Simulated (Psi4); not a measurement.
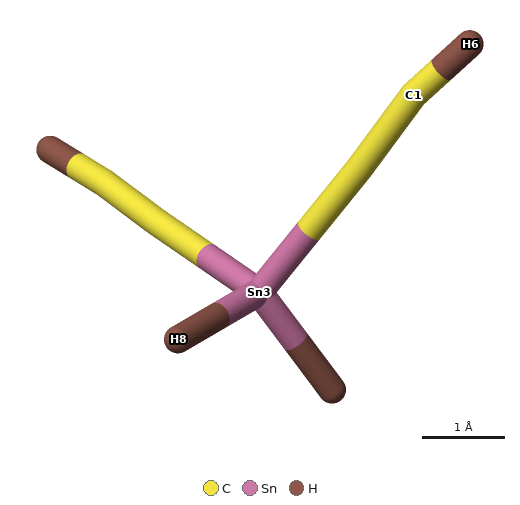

**Figure 1.** The starting structure (stick view, seen at a tilt; atoms are numbered from 1 in the order of the input). Sticks mark near contacts. Bond lengths as drawn: C–C 1.11 to 1.20 Å, C–H 0.99 to 1.10 Å, C–Sn 2.10 Å and H–Sn 1.61 to 1.67 Å.

**Run report: C$_{4}$H$_{4}$Sn, geometry relaxation (part 1 of 4)**

C$_{4}$H$_{4}$Sn, computed with PBE/def2-SVP, RKS, dispersion D4 (Psi4 1.11).

The run did not end well. The geometry comes from this level: GFN2-xTB, rattled.

**Log**
```
Psi4 1.11 release

gradient() will perform analytic gradient computation.

   => Loading Basis Set <=

    Name: DEF2-SVP
    Role: ORBITAL
    Keyword: BASIS

    !!!  WARNING: ECP capability is in beta. Please check occupations closely.  !!!

   => PBE-D4(BJ,EEQ)ATM: Empirical Dispersion <=

        a1 =       0.385750
        a2 =       4.806885
       alp =      16.000000
        s6 =       1.000000
        s8 =       0.959481
        s9 =       1.000000
        ga =       3.000000
        gc =       2.000000
        wf =       6.000000

         ---------------------------------------------------------
                                   SCF
                              RKS Reference
                        2 Threads,   5245 MiB Core
         ---------------------------------------------------------

  ==> Geometry <==

    Molecular point group: c1
    Full point group: C1

    Geometry (in Angstrom), charge = 0, multiplicity = 1:

       Center              X                  Y                   Z               Mass
    ------------   -----------------  -----------------  -----------------  -----------------
         C            1.414745260232     2.691604825670    -0.026388129847    12.000000000000
         C            1.007837260232     1.560897825670    -0.008967129847    12.000000000000
         SN           0.238113260232    -0.385537174330     0.080211870153   119.902201630000
         C           -1.827674739768    -0.281062174330    -0.263663129847    12.000000000000
         C           -2.915254739768    -0.206835174330    -0.486518129847    12.000000000000
         H            1.875486260232     3.555342825670    -0.157918129847     1.007825032230
         H            0.983054260232    -1.334020174330    -0.980363129847     1.007825032230
         H            0.434882260232    -0.979700174330     1.625371870153     1.007825032230
         H           -3.994080739768    -0.198294174330    -0.676748129847     1.007825032230

  Running in c1 symmetry.

  Rotational constants: A =      0.15661  B =      0.06448  C =      0.04660 [cm^-1]
  Rotational constants: A =   4695.05930  B =   1932.96385  C =   1396.96338 [MHz]
  Nuclear repulsion =  199.399104778001913

  Charge       = 0
  Multiplicity = 1
  Electrons    = 50
  Nalpha       = 25
  Nbeta        = 25

  ==> Algorithm <==

  SCF Algorithm Type is DF.
  DIIS enabled.
  MOM disabled.
  Fractional occupation disabled.
  Guess Type is SAD.
  Energy threshold   = 1.00e-08
  Density threshold  = 1.00e-08
  Integral threshold = 1.00e-12

  ==> Primary Basis <==

  Basis Set: DEF2-SVP
    Blend: DEF2-SVP
    Number of shells: 46
    Number of basis functions: 102
    Number of Cartesian functions: 108
    Spherical Harmonics?: true
    Max angular momentum: 2

  Core potential: DEF2-SVP
    Number of shells: 4
    Number of ECP primitives: 18
    Number of ECP core electrons: 28
    Max angular momentum: 3

  ==> DFT Potential <==

   => LibXC <=

    Version 7.1.2

   => Composite Functional: PBE-D4BJEEQATM <=

    PBE GGA Exchange-Correlation Functional

    Deriv               =              1
    GGA                 =           TRUE
    Meta                =          FALSE

    Exchange Hybrid     =          FALSE
    MP2 Hybrid          =          FALSE

   => Exchange Functionals <=

    1.0000     XC_GGA_X_PBE

   => Correlation Functionals <=

    1.0000     XC_GGA_C_PBE

   => LibXC Density Thresholds  <==

    XC_GGA_C_PBE:  1.00E-12
    XC_GGA_X_PBE:  1.00E-15

   => Molecular Quadrature <=

    Radial Scheme          =       TREUTLER
    Pruning Scheme         =           NONE
    Nuclear Scheme         =       TREUTLER

    Blocking Scheme        =         OCTREE
    BS radius alpha        =              1
    Pruning alpha          =              1
    Radial Points          =             75
    Spherical Points       =            302
    Total Points           =         195093
    Total Blocks           =           1487
    Max Points             =            256
    Max Functions          =            100
    Weights Tolerance      =       1.00E-15

   => Loading Basis Set <=

    Name: (DEF2-SVP AUX)
    Role: JKFIT
    Keyword: DF_BASIS_SCF

  ==> Integral Setup <==

  DFHelper Memory: AOs need 0.048 GiB; user supplied 3.445 GiB.
  SCF_SUBTYPE=INCORE selected. In-core MEM_DF algorithm will be used.
  Using in-core AOs.

  ==> MemDFJK: Density-Fitted J/K Matrices <==

    J tasked:                   Yes
    K tasked:                    No
    wK tasked:                   No
    Memory [MiB]:              3527
    Algorithm:                 Core
    Schwarz Cutoff:           1E-12
    Mask sparsity (%):       6.3822
    Fitting Condition:        1E-10

   => Auxiliary Basis Set <=

  Basis Set: (DEF2-SVP AUX)
    Blend: DEF2-UNIVERSAL-JKFIT
    Number of shells: 170
    Number of basis functions: 590
    Number of Cartesian functions: 745
    Spherical Harmonics?: true
    Max angular momentum: 5

  Cached 100.0% of DFT collocation blocks in 0.397 [GiB].

  Minimum eigenvalue in the overlap matrix is 5.6279243619E-04.
  Reciprocal condition number of the overlap matrix is 1.2821074175E-04.
    Using symmetric orthogonalization.

  ==> Pre-Iterations <==

  SCF Guess: Superposition of Atomic Densities via on-the-fly atomic UHF (no occupation information).

   -------------------------
    Irrep   Nso     Nmo
   -------------------------
     A        102     102
   -------------------------
    Total     102     102
   -------------------------

  ==> Iterations <==

                           Total Energy        Delta E     RMS |[F,P]|

   @DF-RKS iter SAD:  -366.94010301277933   -3.66940e+02   0.00000e+00
   @DF-RKS iter   1:  -368.00320247644942   -1.06310e+00   9.33622e-03 DIIS/ADIIS
   @DF-RKS iter   2:  -367.12747916543896    8.75723e-01   1.44917e-02 DIIS/ADIIS
   @DF-RKS iter   3:  -368.50366154784621   -1.37618e+00   3.83927e-03 DIIS/ADIIS
   @DF-RKS iter   4:  -368.54392514191045   -4.02636e-02   2.82849e-03 DIIS/ADIIS
   @DF-RKS iter   5:  -368.58538948594986   -4.14643e-02   7.60300e-04 DIIS/ADIIS
   @DF-RKS iter   6:  -368.58762006392482   -2.23058e-03   4.42077e-04 DIIS/ADIIS
   @DF-RKS iter   7:  -368.58867843093219   -1.05837e-03   5.30499e-05 DIIS
   @DF-RKS iter   8:  -368.58869428643317   -1.58555e-05   1.86578e-05 DIIS
   @DF-RKS iter   9:  -368.58869675419322   -2.46776e-06   2.83449e-06 DIIS
   @DF-RKS iter  10:  -368.58869680860306   -5.44098e-08   7.34216e-07 DIIS
   @DF-RKS iter  11:  -368.58869681215259   -3.54953e-09   1.11351e-07 DIIS
   @DF-RKS iter  12:  -368.58869681223337   -8.07745e-11   1.84977e-08 DIIS
   @DF-RKS iter  13:  -368.58869681223524   -1.87583e-12   7.63103e-09 DIIS
  Energy and wave function converged.

  ==> Post-Iterations <==

   Electrons on quadrature grid:
      Ntotal   =   50.0000131798 ; deviation = 1.318e-05

    Orbital Energies [Eh]
    ---------------------

    Doubly Occupied:

       1A     -9.893294     2A     -9.891184     3A     -9.880633
       4A     -9.871095     5A     -4.911422     6A     -3.292781
       7A     -3.291979     8A     -3.291065     9A     -0.959613
      10A     -0.959215    11A     -0.958150    12A     -0.953381
      13A     -0.953211    14A     -0.676211    15A     -0.664244
      16A     -0.521904    17A     -0.485442    18A     -0.459922
      19A     -0.347058    20A     -0.331881    21A     -0.314442
      22A     -0.268216    23A     -0.265749    24A     -0.254455
      25A     -0.251976

    Virtual:

      26A     -0.028487    27A     -0.024300    28A     -0.015064
      29A      0.011406    30A      0.019360    31A      0.050903
      32A      0.066011    33A      0.075678    34A      0.096490
      35A      0.115772    36A      0.126783    37A      0.180529
      38A      0.191324    39A      0.196402    40A      0.262160
      41A      0.267647    42A      0.334982    43A      0.346319
      44A      0.401360    45A      0.428866    46A      0.458161
      47A      0.468160    48A      0.493812    49A      0.506914
      50A      0.509802    51A      0.561538    52A      0.592651
      53A      0.610460    54A      0.626806    55A      0.635607
      56A      0.652363    57A      0.674604    58A      0.677165
      59A      0.701253    60A      0.737475    61A      0.891826
      62A      0.930086    63A      0.951284    64A      1.039102
      65A      1.056778    66A      1.167069    67A      1.254109
      68A      1.275171    69A      1.332610    70A      1.366275
      71A      1.392625    72A      1.446686    73A      1.452107
      74A      1.467990    75A      1.476521    76A      1.484809
      77A      1.541531    78A      1.586078    79A      1.749863
      80A      1.761212    81A      1.773916    82A      1.798166
      83A      1.803427    84A      1.839101    85A      1.891890
      86A      1.897618    87A      1.923370    88A      1.941411
      89A      2.010375    90A      2.097367    91A      2.582170
      92A      2.598200    93A      2.669673    94A      2.709084
      95A      2.721983    96A      2.746395    97A      3.661542
      98A      3.678417    99A     14.723692   100A     15.230217
     101A     16.011469   102A     52.133252

    Final Occupation by Irrep:
              A
    DOCC [    25 ]
    NA   [    25 ]
    NB   [    25 ]

  @DF-RKS Final Energy:  -368.58869681223524

   => Energetics <=

    Nuclear Repulsion Energy =            199.3991047780019130
    One-Electron Energy =                -979.0726376600518961
    Two-Electron Energy =                 452.0695491581800525
    DFT Exchange-Correlation Energy =     -40.9774314939078153
    Empirical Dispersion Energy =          -0.0072815944574174
    VV10 Nonlocal Energy =                  0.0000000000000000
    Total Energy =                       -368.5886968122352414

Computation Completed

Properties will be evaluated at   0.000000,   0.000000,   0.000000 [a0]

Properties computed using the SCF density matrix

 Multipole Moments:

 ------------------------------------------------------------------------------------
     Multipole            Electronic (a.u.)      Nuclear  (a.u.)        Total (a.u.)
 ------------------------------------------------------------------------------------

 L = 1.  Multiply by 2.5417464519 to convert [e a0] to [Debye]
 Dipole X            :         17.7770335          -17.7336586            0.0433749
 Dipole Y            :        -28.7854400           28.6277300           -0.1577100
 Dipole Z            :          5.8268264           -5.9303678           -0.1035414
 Magnitude           :                                                    0.1935837

 ------------------------------------------------------------------------------------

	total time  =          5 seconds =       0.08 minutes

         ------------------------------------------------------------
                                   SCF GRAD
         ------------------------------------------------------------

  ==> Geometry <==

    Molecular point group: c1
    Full point group: C1

    Geometry (in Angstrom), charge = 0, multiplicity = 1:

       Center              X                  Y                   Z               Mass
    ------------   -----------------  -----------------  -----------------  -----------------
         C            1.414745260232     2.691604825670    -0.026388129847    12.000000000000
         C            1.007837260232     1.560897825670    -0.008967129847    12.000000000000
         SN           0.238113260232    -0.385537174330     0.080211870153   119.902201630000
         C           -1.827674739768    -0.281062174330    -0.263663129847    12.000000000000
         C           -2.915254739768    -0.206835174330    -0.486518129847    12.000000000000
         H            1.875486260232     3.555342825670    -0.157918129847     1.007825032230
         H            0.983054260232    -1.334020174330    -0.980363129847     1.007825032230
         H            0.434882260232    -0.979700174330     1.625371870153     1.007825032230
         H           -3.994080739768    -0.198294174330    -0.676748129847     1.007825032230

  Nuclear repulsion =  199.399104778001913

  ==> Basis Set <==

  Basis Set: DEF2-SVP
    Blend: DEF2-SVP
    Number of shells: 46
    Number of basis functions: 102
    Number of Cartesian functions: 108
    Spherical Harmonics?: true
    Max angular momentum: 2

  Core potential: DEF2-SVP
    Number of shells: 4
    Number of ECP primitives: 18
    Number of ECP core electrons: 28
    Max angular momentum: 3

  ==> DFJKGrad: Density-Fitted SCF Gradients <==

    Gradient:                    1
    J tasked:                  Yes
    K tasked:                   No
    wK tasked:                  No
    Integrals threads:           2
    Memory [MiB]:             3933
    Schwarz Cutoff:          1E-12
    Fitting Condition:       1E-10

   => Auxiliary Basis Set <=

  Basis Set: (DEF2-SVP AUX)
    Blend: DEF2-UNIVERSAL-JKFIT
    Number of shells: 170
    Number of basis functions: 590
    Number of Cartesian functions: 745
    Spherical Harmonics?: true
    Max angular momentum: 5

   => Molecular Quadrature <=

    Radial Scheme          =       TREUTLER
    Pruning Scheme         =           NONE
    Nuclear Scheme         =       TREUTLER

    Blocking Scheme        =         OCTREE
    BS radius alpha        =              1
    Pruning alpha          =              1
    Radial Points          =             75
    Spherical Points       =            302
    Total Points           =         195093
    Total Blocks           =           1487
    Max Points             =            256
    Max Functions          =            100
    Weights Tolerance      =       1.00E-15

  -Total Gradient:
     Atom            X                  Y                   Z
    ------   -----------------  -----------------  -----------------
       1        0.016720365864     0.034652950932    -0.004198989097
       2        0.021648711337     0.048288892876    -0.003032111502
       3        0.018419253056    -0.022647683879    -0.014832728191
       4       -0.300418096851     0.017658289485    -0.056829715647
       5        0.311468814132    -0.015890766712     0.060849437335
       6       -0.038961121511    -0.084125203672     0.008184741102
       7       -0.015644423315     0.019946490072     0.026073613632
       8       -0.002568200366     0.004495606287    -0.015060967593
       9       -0.010730196854    -0.002114720330    -0.001170849648

	total time  =          2 seconds =       0.03 minutes

    			-----------------------------------------

    			 OPTKING 3.0: for geometry optimizations

    			        with contributions from

    			-----------------------------------------

	                            ===> Fragment 1 <==

	 Z (Atomic Numbers)          Masses                          Geom
	       6.000000            12.000000          2.67348108  5.08639596 -0.04986634
	       6.000000            12.000000          1.90453640  2.94966940 -0.01694542
	      50.000000            119.902202         0.44996885 -0.72855967  0.15157847
	       6.000000            12.000000         -3.45380470 -0.53113053 -0.49825110
	       6.000000            12.000000         -5.50903304 -0.39086183 -0.91938602
	       1.000000             1.007825          3.54415538  6.71862422 -0.29842202
	       1.000000             1.007825          1.85770332 -2.52093278 -1.85261782
	       1.000000             1.007825          0.82180837 -1.85136501  3.07150769
	       1.000000             1.007825         -7.54771872 -0.37472168 -1.27886862

	 - Coordinate -           - BOHR/RAD -       - ANG/DEG -
	 R(1,2)           =         2.271114           1.201822
	 R(1,6)           =         1.866554           0.987738
	 R(2,3)           =         3.958982           2.095003
	 R(3,4)           =         3.962411           2.096818
	 R(3,7)           =         3.034983           1.606044
[... cut ...]
 Dipole Z            :          9.7774920           -9.8373169           -0.0598248
 Magnitude           :                                                    0.1113165

 ------------------------------------------------------------------------------------

	total time  =          2 seconds =       0.03 minutes

         ------------------------------------------------------------
                                   SCF GRAD
         ------------------------------------------------------------

   => Molecular Quadrature <=

    Radial Scheme          =       TREUTLER
    Pruning Scheme         =           NONE
    Nuclear Scheme         =       TREUTLER

    Blocking Scheme        =         OCTREE
    BS radius alpha        =              1
    Pruning alpha          =              1
    Radial Points          =             75
    Spherical Points       =            302
    Total Points           =         195310
    Total Blocks           =           1499
    Max Points             =            255
    Max Functions          =            100
    Weights Tolerance      =       1.00E-15
```

Run time: the Psi4 run behind this (9 atoms in its input) lasted 2.7 min of wall time on 2 threads of Intel Xeon 6975P-C (Granite Rapids). Launch command: `psi4 input.inp input.out -n 2`. The host was shared, so the time is rough.
